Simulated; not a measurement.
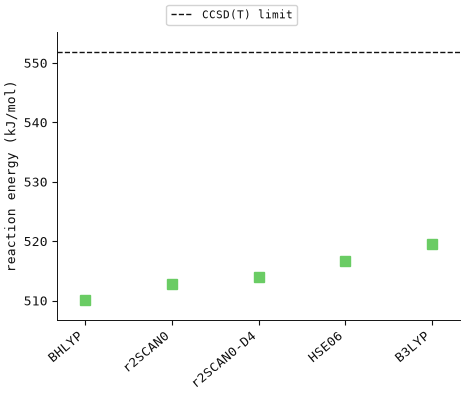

Electronic reaction energy of AlNH₃OBr ([NH2][Al]([OH])[Br]) → AlNH₂Br ([NH2][Al][Br]) [doublet] + HO ([OH]) [doublet] (SMILES in brackets) at several levels (functionals in def2-TZVPP unless a basis is named), isolated molecules at PBE0-D4 triple-zeta geometries, minima by their frequencies, no zero-point or thermal terms. The line is frozen-core CCSD(T) at the basis limit (MP2 extrapolated from triple and quadruple zeta, plus CCSD(T) less MP2 in a smaller set). No dispersion term is added to BHLYP, r2SCAN0, HSE06 and B3LYP. The limit lies 15.2 kJ/mol from CCSD(T)/def2-TZVPP, so the line itself is uncertain by a part of that.

> What do zero-point energy and temperature add?

Zero-point change −15.1 kJ/mol; at 298.15 K and 1 bar the CCSD(T) limit plus thermal terms gives an enthalpy of reaction of 540.9 and a free energy of 495.0 kJ/mol (harmonic PBE0-D4 modes, ideal gas).

> What range do the values span, the line included?

From 510.1 kJ/mol (BHLYP) to 551.8 kJ/mol (CCSD(T) limit).

Caveats: no scalar relativity up to krypton; outer-core shells are correlated without core-valence functions, which makes the correlated values less sure.
